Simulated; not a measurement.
**Hf2N: density, localisation and related maps**

The calculation's input:

```
crystal:
  lattice:
    - [0.0, 3.08652, 3.08652]
    - [3.08652, 0.0, 3.08652]
    - [3.08652, 3.08652, 0.0]
  atoms:
    - { symbol: Hf, position: [0.25, 0.25, 0.25] }
    - { symbol: Hf, position: [0.0, 0.0, 0.0] }
    - { symbol: "N", position: [0.75, 0.75, 0.75] }
hamiltonian:
  xc: { exchange: pbe, correlation: pbe, exx: { coeff: 0.25, omega: 0.1 } }
  pseudopotentials: { kind: paw }
kpoints:
  mp_grid: { grid: [4, 4, 4] }
scf:
  occupations: { method: fermi_dirac, width: 0.05 }
output:
  forces: true
  stress: true
  eigenvalues: true
  write_density: true
  write_potential: true
  elf: true
  volumetric_format: npy
```

Below, planes, directions and counts refer to the conventional cell (a = 6.17 Å, b = 6.17 Å, c = 6.17 Å, α = 90.00°, β = 90.00°, γ = 90.00°).

Space group F-43m; a generated structure, not necessarily the stable one.

These are results of Kohn-Sham DFT of a periodic cell, HSE06 form with a typed share of exact exchange, built-in PAW, not measurements.

The density is the valence pseudo-density of a PAW calculation; it isn't the true density close to the nuclei.

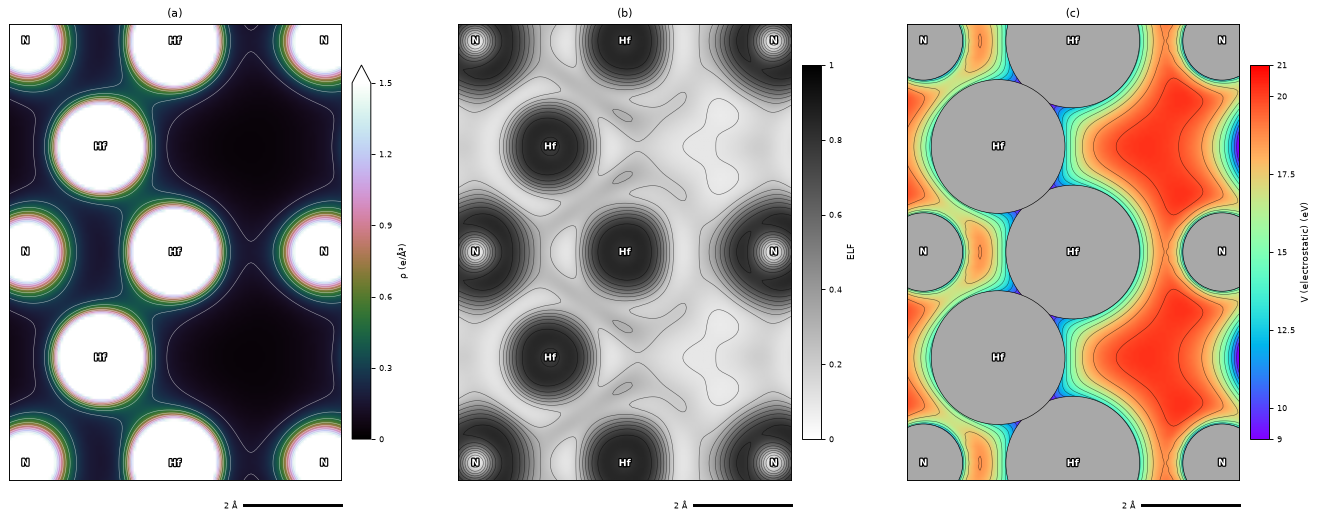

Figure 1. (a) valence pseudo-density; (b) ELF; (c) electrostatic potential (local pseudopotential plus Hartree) felt by an electron on the (101) plane of the conventional cell. Grey discs cover the atomic cores in the potential map.

**What does the map show?**

The plane passes through Hf and N nuclei. Hf–Hf (2.67 Å): the density is about 0.38 e/Å³ at the midpoint; the ELF is about 0.25 at the midpoint: no shared electron pair shows on this line. Hf–N (2.67 Å): the density is about 0.25 e/Å³ at the midpoint; the ELF is about 0.15 at the midpoint: no shared electron pair shows on this line. Hf–N (3.09 Å): the density is about 0.16 e/Å³ at the midpoint; the ELF is about 0.20 at the midpoint; no localised pair shows between them. Between the atoms the lowest density in this plane is 0.03 e/Å³. The features right at Hf lie inside the PAW spheres, where the map follows smoothed inner orbitals and isn't to be read closely. Outside the cores the potential energy rises away from the atoms and is highest about 1.5 Å from the nearest atoms; its zero is arbitrary.

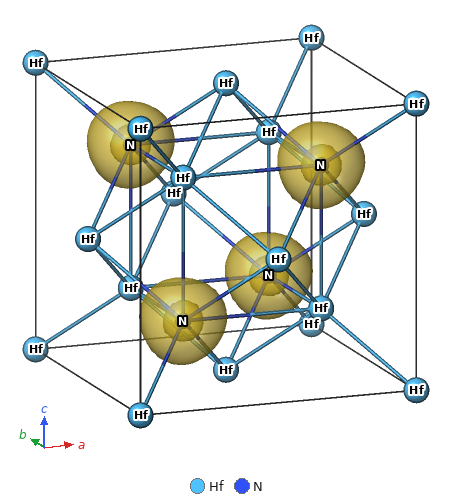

Figure 2. Isosurface of the ELF at 0.7 (yellow), seen slightly off an axis. Only the valence region is drawn (cores and ρ < 0.01 e/Å³ removed). Sticks mark near contacts.

**What do the ELF domains correspond to?**

The ELF exceeds this value in four regions wrapped around N (the valence shell of each), counted in one cell of 12 atoms. Any copies at cell faces, edges or corners count once.

**Metal or insulator at this level of theory?**

It is metallic or semimetallic at this level of theory: no gap opens.

The run behind this (3 atoms in its input) took 29 s of wall time on one NVIDIA H100 GPU, with 2 threads of AMD EPYC 7R13 (Zen 3). The host was shared with other jobs. The program was a development build.
